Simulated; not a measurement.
# I(V) of Li(100) + 1 ML Cl (hollow) / vacuum / Li(100), part 2 of 2

Aim: the current through Li(100) + 1 ML Cl (hollow) / vacuum / Li(100) against voltage, with the density solved under bias.

unnamed code; plane-wave DFT, PBE, PAW files; relaxation of a short slab with its outermost layers held (the session's first sound run).

So far. Step 2 (Relaxing the junction's middle): The largest force component on a free atom ends at 0.0031 eV/Å, under the tolerance of 0.03, after 5 steps.

## 3. Under bias

This step: plane-wave DFT, PBE, PAW files; density and current solved under bias between two reservoirs (Landauer), middle relaxed in a short slab, bulk layers laid on.

System of this step: Li(100) + 1 ML Cl (hollow) / vacuum / Li(100). The cell holds 28 atoms: 27 Li and 1 Cl. Its edges and angles: a = 3.510 Å, b = 3.510 Å, c = 63.114 Å, α = 90.0°, β = 90.0°, γ = 90.0°. It derives from Li. Regions: left lead, 15 atoms (14 Li and 1 Cl); right lead, 13 atoms (13 Li). Vacuum lies along c.

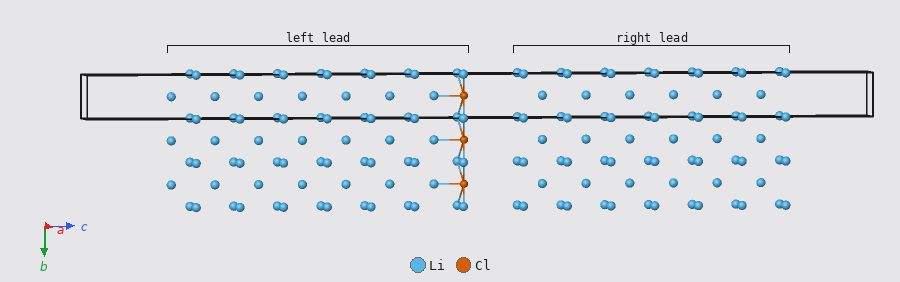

The cell of this step (lithium blue, chlorine orange). 1×3×1 cells are drawn. Some periodic images of atoms are drawn too.

input.yaml reads:

```yaml
crystal:
  lattice:
    - [3.51, 0.0, 0.0]
    - [0.0, 3.51, 0.0]
    - [0.0, 0.0, 63.1139810546]
  atoms:
    - { symbol: Li, position: [0.5, 0.5, 0.1109104494] }
    - { symbol: Li, position: [0.0, 0.0, 0.1387172835] }
    - { symbol: Li, position: [0.5, 0.5, 0.1665241175] }
    - { symbol: Li, position: [0.0, 0.0, 0.1943309516] }
    - { symbol: Li, position: [0.5, 0.5, 0.2221377857] }
    - { symbol: Li, position: [0.0, 0.0, 0.2499446198] }
    - { symbol: Li, position: [0.5, 0.5, 0.2777514539] }
    - { symbol: Li, position: [0.0, 0.0, 0.305558288] }
    - { symbol: Li, position: [0.5, 0.5, 0.3333651221] }
    - { symbol: Li, position: [0.0, 0.0, 0.3611719562] }
    - { symbol: Li, position: [0.5, 0.5, 0.3889787903] }
    - { symbol: Li, position: [0.0, 0.0, 0.4167856244] }
    - { symbol: Li, position: [0.5, 0.5, 0.445142311] }
    - { symbol: Li, position: [0.0, 0.0, 0.4788161575] }
    - { symbol: Cl, position: [0.5, 0.5, 0.4834766117] }
    - { symbol: Li, position: [0.0, 0.0, 0.5552623711] }
    - { symbol: Li, position: [0.5, 0.5, 0.5832143756] }
    - { symbol: Li, position: [0.0, 0.0, 0.6110212097] }
    - { symbol: Li, position: [0.5, 0.5, 0.6388280438] }
    - { symbol: Li, position: [0.0, 0.0, 0.6666348779] }
    - { symbol: Li, position: [0.5, 0.5, 0.694441712] }
    - { symbol: Li, position: [0.0, 0.0, 0.7222485461] }
    - { symbol: Li, position: [0.5, 0.5, 0.7500553802] }
    - { symbol: Li, position: [0.0, 0.0, 0.7778622143] }
    - { symbol: Li, position: [0.5, 0.5, 0.8056690484] }
    - { symbol: Li, position: [0.0, 0.0, 0.8334758825] }
    - { symbol: Li, position: [0.5, 0.5, 0.8612827165] }
    - { symbol: Li, position: [0.0, 0.0, 0.8890895506] }
kpoints:
  mp_grid: { grid: [6, 6, 1] }
hamiltonian:
  xc: pbe
scf:
  occupations: { method: fermi_dirac, width: 0.1 }
  max_iter: 80
output:
  current_voltage:
    leads: [[4, 6], [22, 24]]
    bias: [0.5, -0.5, 1.0, -1.0]
    kmesh: [12, 12]
    de: 0.036
    electrode_ends: [14, 15]
  write_potential: true
  write_density: true
  volumetric_format: npy
  elf: true
```

Started as:

```bash
$ dft run input.yaml --threads 8 --pin off --max-ram 14336MiB --backend cpu --events-out ev --progress --plain --runs-dir out
```

Numbers of over 12 decimals in the logs are rounded to 6 here.

The log of the run:

```text
[...]
Crystal: 28 atoms, lattice volume = 777.571 Å³
Basis set: ecut = 420 eV, 15175 PW (Γ)
Bands: 72, of which v1, the nominal top of the filled ones, is band 44 counted from 1 (43 counted from 0)
Symmetry: 8 space group operations
[...]
k-points: 10 of 36
[...]
SCF iter   1: F=—  HF=-6608.714695 eV  |F-HF|=—  |Δ(HF+E_count)|=         —  Δρ=3.22e-3  dr2=5.05e1  ethr=1.77e-3  ⟨swp⟩=13.9  Hψ=5027  notcnv=0  defer=50
[...]
SCF iter   8: F=-6608.535516 eV  HF=-6608.535516 eV  |F-HF|=1.09e-8  |Δ(HF+E_count)|=   6.53e-8  Δρ=8.39e-7  dr2=2.31e-8  ethr=1.14e-10  ⟨swp⟩=10.6  Hψ=1846  notcnv=0
the search or the solves at the SCF's close may have found levels that the self-consistency loop had missed (the run counts none). By its estimate they hold under 1e-12 electrons; where the run keeps them, the occupations were computed again with them
SCF 1 converged in 8 iterations: F = -6608.535516 eV  dr2 = 2.31e-8
[...]
bias +0 V, iteration  1: dr2 1.15e-3 eV, mean Fermi level 0.1942 eV
bias +0 V, iteration  2: dr2 9.06e-5 eV, mean Fermi level 0.1967 eV
bias +0 V, iteration  3: dr2 5.42e-6 eV, mean Fermi level 0.1971 eV
bias +0 V, iteration  4: dr2 1.15e-6 eV, mean Fermi level 0.1974 eV
bias +0 V, iteration  5: dr2 1.78e-7 eV, mean Fermi level 0.1975 eV
bias +0 V, iteration  6: dr2 6.77e-9 eV, mean Fermi level 0.1975 eV
bias +0.5 V, iteration  1: dr2 1.45e2 eV, mean Fermi level 0.1972 eV
bias +0.5 V, iteration  2: dr2 6.34e0 eV, mean Fermi level 0.1929 eV
bias +0.5 V, iteration  3: dr2 1.61e-1 eV, mean Fermi level 0.1961 eV
bias +0.5 V, iteration  4: dr2 6.10e-4 eV, mean Fermi level 0.1963 eV
bias +0.5 V, iteration  5: dr2 2.05e-5 eV, mean Fermi level 0.1963 eV
bias +0.5 V, iteration  6: dr2 1.57e-5 eV, mean Fermi level 0.1963 eV
bias +0.5 V, iteration  7: dr2 1.28e-6 eV, mean Fermi level 0.1964 eV
bias +0.5 V, iteration  8: dr2 4.24e-7 eV, mean Fermi level 0.1964 eV
bias +0.5 V, iteration  9: dr2 9.45e-8 eV, mean Fermi level 0.1964 eV
bias -0.5 V, iteration  1: dr2 5.19e-4 eV, mean Fermi level 0.1976 eV
bias -0.5 V, iteration  2: dr2 2.22e-5 eV, mean Fermi level 0.1982 eV
bias -0.5 V, iteration  3: dr2 8.65e-7 eV, mean Fermi level 0.1981 eV
bias -0.5 V, iteration  4: dr2 2.28e-7 eV, mean Fermi level 0.1980 eV
bias -0.5 V, iteration  5: dr2 2.73e-8 eV, mean Fermi level 0.1980 eV
bias +1 V, iteration  1: dr2 2.45e-3 eV, mean Fermi level 0.1958 eV
bias +1 V, iteration  2: dr2 2.69e-4 eV, mean Fermi level 0.1945 eV
bias +1 V, iteration  3: dr2 4.70e-5 eV, mean Fermi level 0.1945 eV
bias +1 V, iteration  4: dr2 5.60e-6 eV, mean Fermi level 0.1944 eV
bias +1 V, iteration  5: dr2 1.32e-6 eV, mean Fermi level 0.1943 eV
bias +1 V, iteration  6: dr2 1.54e-7 eV, mean Fermi level 0.1943 eV
bias +1 V, iteration  7: dr2 2.21e-8 eV, mean Fermi level 0.1943 eV
bias -1 V, iteration  1: dr2 5.08e-3 eV, mean Fermi level 0.1985 eV
bias -1 V, iteration  2: dr2 2.05e-4 eV, mean Fermi level 0.1980 eV
bias -1 V, iteration  3: dr2 1.61e-5 eV, mean Fermi level 0.1976 eV
bias -1 V, iteration  4: dr2 6.22e-6 eV, mean Fermi level 0.1975 eV
bias -1 V, iteration  5: dr2 3.74e-7 eV, mean Fermi level 0.1973 eV
bias -1 V, iteration  6: dr2 4.20e-8 eV, mean Fermi level 0.1973 eV
transmission: 102 of 952 steps passed
transmission: 196 of 952 steps passed
[...]
transmission: 952 of 952 steps passed
[...]
SCF converged after 8 iterations
Free energy (F): -6608.535516 eV
[...]
Internal energy: -6608.100135 eV  (E = F + TS)
E sigma→0 (E₀):  -6608.317826 eV
Entropy (-TS):   -0.435381 eV (-15.549 meV/atom)
Fermi energy:    0.195411 eV
[...]
--- Band table (eV; the first three rows and the last of 10) ---
  k-point 0: bands = [... 40 lower, -2.0579, -1.5975, -1.5381, -1.0125, -0.9304, -0.3854, -0.2595, 0.2652, ... 24 higher]
  k-point 1: bands = [... 40 lower, -1.8064, -1.3437, -1.2914, -0.7607, -0.6906, -0.1362, -0.0292, 0.5095, ... 24 higher]
  k-point 2: bands = [... 40 lower, -1.0751, -0.6132, -0.5976, -0.0732, -0.0609, 0.4683, 0.4801, 0.9281, ... 24 higher]
  k-point 9: bands = [... 40 lower, 1.0085, 1.0148, 1.0148, 1.4224, 1.4224, 1.4289, 1.4289, 1.9349, ... 24 higher]
--- Current–voltage curve ---
  leads      : [4, 6] from 7.00 to 26.31 and [22, 24] from 35.04 to 56.11 Å, reservoirs outside 19.29 and 42.71
  electrodes : end at 30.51 and 35.04 Å
  density    : 122 bands, filled at a thermal energy of 1.000e-1 eV; current at 300 K
  bias (V)   current (A)   every other point   every other energy   edges, levels   drop (V)   electrons moved   misfit (meV)   iterations
        +0      0.0000e0            0.0000e0             0.0000e0        0.0000e0     +0.000            0.00e0           26.4   6
      +0.5     8.9970e-7           8.9019e-7            8.9943e-7      4.2354e-11     +0.494           1.10e-2           25.5   9
      -0.5    -8.9489e-7          -8.5652e-7           -8.9492e-7      2.0858e-11     -0.494          -1.08e-2           27.2   5
        +1     1.7062e-6           1.7066e-6            1.7063e-6      3.3079e-11     +0.988           2.22e-2           24.4   7
        -1    -1.6843e-6          -1.6584e-6           -1.6843e-6      5.1502e-11     -0.987          -2.13e-2           27.3   6
  At 0 V the conductance is 1.8282e-6 S, 1.4839e13 S/m².
```

The job ended after 11 min (8 threads of Arm Neoverse N1, shared host; peak memory 3.7 GiB; 70 min of CPU time).

The column dr2 measures how far the density is from self-consistency, as an energy; F and HF (Harris–Foulkes) agree once it is small.

This step gave:

```
free energy                               : -6608.5355 eV
energy at zero smearing                   : -6608.3178 eV
Fermi energy                              : 0.1954 eV
conductance at 0 V                        : 1.48e13 S/m²
conductance at 0 V per cell               : 0.02360 G₀
current at 0.5 V                          : 9.00e-7 A
voltage drop at 0.5 V                     : 0.4936 V
current at -0.5 V                         : -8.95e-7 A
voltage drop at -0.5 V                    : -0.4936 V
current at 1 V                            : 1.71e-6 A
voltage drop at 1 V                       : 0.9880 V
current at -1 V                           : -1.68e-6 A
voltage drop at -1 V                      : -0.9874 V
cell area                                 : 12.32 Å²
I/V at the lowest positive bias, per cell : 0.02322 G₀
```

Cell area 12.320 Å². Table of current through one cell, I by bias:

| bias (V) | current through one cell, I (μA) |
| --- | --- |
| -1.000 | -1.68 |
| -0.500 | -0.895 |
| 0.000 | 0 |
| 0.500 | 0.900 |
| 1.000 | 1.71 |

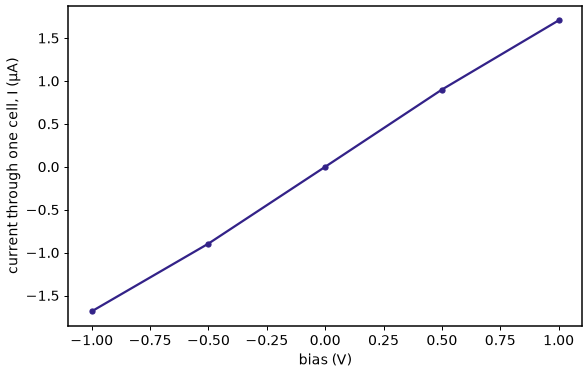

Current through one cell, I, plotted against bias.

Curves for up to five of the biases; the window between the two Fermi levels is ±V/2. Table of transmission per spin, zone mean by energy, zero at the mean Fermi level; read off at these points:

| energy (eV) | 0 V | 0.5 V | -0.5 V | 1 V | -1 V |
| --- | --- | --- | --- | --- | --- |
| -0.75 | - | - | - | 0.0103 | 0.00786 |
| -0.50 | - | 0.0136 | 0.0125 | 0.0136 | 0.0111 |
| -0.25 | 0.0174 | 0.0180 | 0.0164 | 0.0181 | 0.0164 |
| 0.00 | 0.0235 | 0.0228 | 0.0231 | 0.0224 | 0.0202 |
| 0.25 | 0.0307 | 0.0312 | 0.0288 | 0.0262 | 0.0268 |
| 0.50 | - | 0.0332 | 0.0347 | 0.0312 | 0.0362 |
| 0.75 | - | - | - | 0.0355 | 0.0421 |

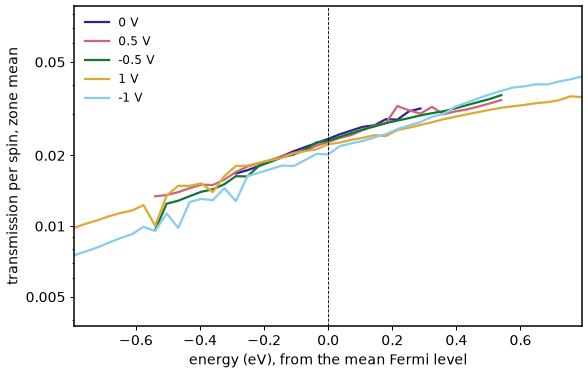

Transmission per spin, zone mean against energy.

Open channels of the leads at 0 V, zone mean against energy, zero at the Fermi level:

```csv
energy (eV),channels left,channels right
-0.288,1.03,1.03
-0.252,1.03,1.03
-0.216,1.09,1.06
-0.180,1.12,1.12
-0.144,1.12,1.17
-0.108,1.17,1.17
-0.072,1.17,1.17
-0.036,1.17,1.17
0.000,1.20,1.23
0.036,1.23,1.23
0.072,1.23,1.17
0.108,1.23,1.23
0.144,1.28,1.26
0.180,1.28,1.28
0.216,1.23,1.23
0.252,1.34,1.34
0.288,1.34,1.34
```

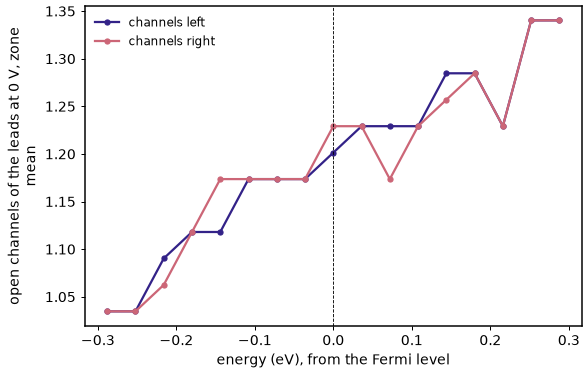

Open channels of the leads at 0 V, zone mean against energy.

The Hartree potential energy less that at 0 V, planar mean by z:

| z (Å) | 0.5 V (eV) | -0.5 V (eV) | 1 V (eV) | -1 V (eV) |
| --- | --- | --- | --- | --- |
| 0 | -0.00278 | -0.00225 | -0.00385 | -0.00315 |
| 10 | 0.250 | -0.249 | 0.498 | -0.501 |
| 20 | 0.245 | -0.245 | 0.489 | -0.491 |
| 30 | 0.157 | -0.151 | 0.319 | -0.295 |
| 40 | -0.249 | 0.249 | -0.500 | 0.497 |
| 50 | -0.251 | 0.250 | -0.502 | 0.498 |
| 60 | -0.155 | 0.153 | -0.310 | 0.307 |

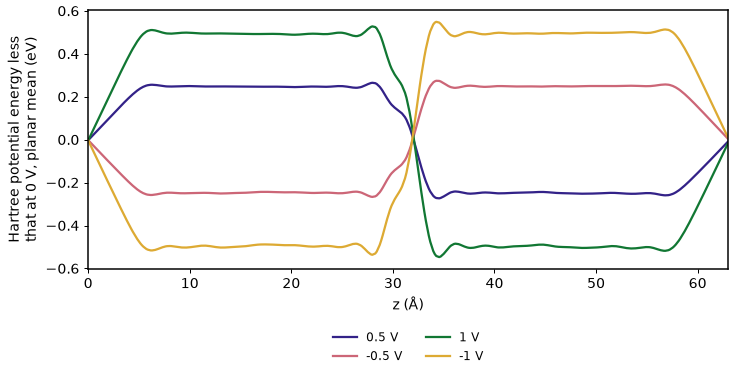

Hartree potential energy less that at 0 V, planar mean against z.

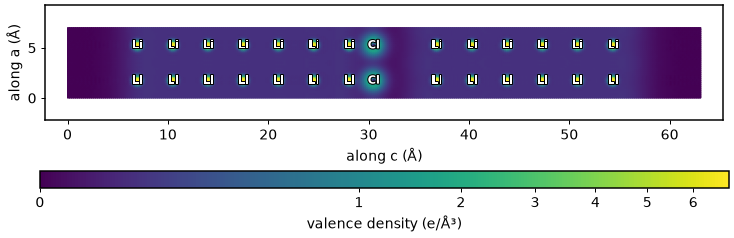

Valence density in the ca plane at fractional y = 0.500, with atoms of Li and Cl within 0.2 Å of it. It is the smooth field of the valence electrons, not physical close to the nuclei. The colour scale is stretched toward low values.

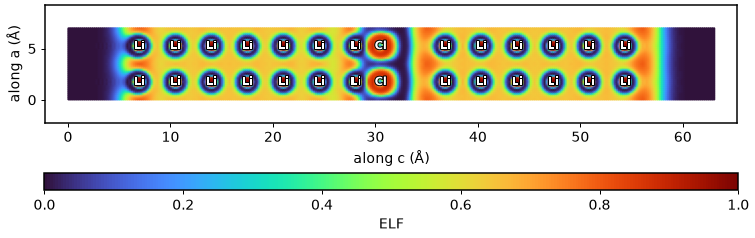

ELF in the ca plane at fractional y = 0.500, with atoms of Li and Cl within 0.2 Å of it. It is the smooth field of the valence electrons, not physical close to the nuclei.

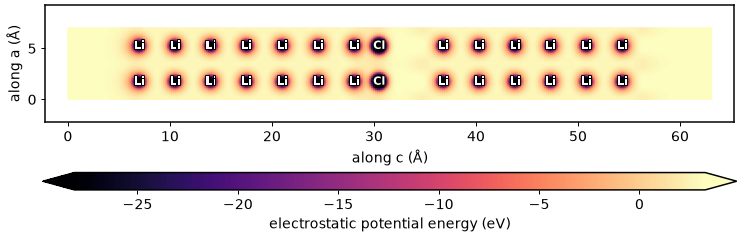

Electrostatic potential energy in the ca plane at fractional y = 0.500, with atoms of Li and Cl within 0.2 Å of it. With pseudopotentials it is smooth inside the atoms' cores, unlike the true potential.

The biased cycles converged, and the potential of a lead differs from one period to the next by at most 27 meV, within some hundredths of an eV as wanted.

By hand: at 1 V the transmission averages 0.0221 per spin between −V/2 and V/2, so I ≈ G0 T V = 7.748×10⁻⁵ S × 0.0221 × 1 V = 1.7e-6 A, against 1.7e-6 A from the program's sum.

## 4. Differences of the sweep

This step: plane-wave DFT, PBE, PAW files; density and current solved under bias between two reservoirs (Landauer), differences of the sweep.

dI/dV by differences against bias:

| bias (V) | dI/dV by differences (G0 a cell) |
| --- | --- |
| -0.750 | 0.0204 |
| -0.250 | 0.0231 |
| 0.250 | 0.0232 |
| 0.750 | 0.0208 |

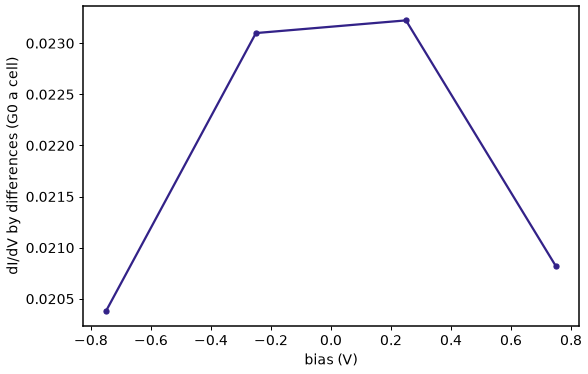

dI/dV by differences against bias.

Rectification, by row:

| \|V\| (V) | I(+V) / \|I(-V)\| |
| --- | --- |
| 0.5 | 1.005 |
| 1 | 1.013 |

## 5. What came out

* conductance at 0 V: 1.5e13 S/m²
* current density at -1 V: -1.37e13 A/m²
* current density at -0.5 V: -7.26e12 A/m²
* current density at 0.5 V: 7.30e12 A/m²
* current density at 1 V: 1.38e13 A/m²
* voltage drop at 1 V: 0.988 V

The junction passes 1.4e13 A/m² at 1 V and has a conductance of 1.5e13 S/m² at 0 V. With 0.024 G0 per surface cell the junction is in the tunnelling regime. 98.8 % of the bias falls between the cuts in the two leads at 1 V, the rest at the reservoirs. From 0.5 to 1 V in size, I/V changes by a factor of 0.95 on the positive branch (near linear) and 0.94 on the negative one (near linear). At ±1 V the two directions differ by 1.3 % (2.9 % on the half mesh), too little to show a rectification. On every other k-point the current differs by up to 4.3 % (at -0.5 V), a sign, though no proof, that the mesh serves. After relaxation the Cl layer stands 0.29 Å over the lower face and 4.5 Å under the upper one. A full monolayer in a 1×1 cell is an idealisation; many of these adsorbates order at lower coverage.

[Logs are printed without paths, hosts, clocks, repeated set-up lines and the standing remarks that a program may print on its own settings, such as how far it seeks lower states.]

[Hosts, paths, dates, database ids (printed as entryN), source tags and the programs' standing remarks are cut or masked in the printed files.]
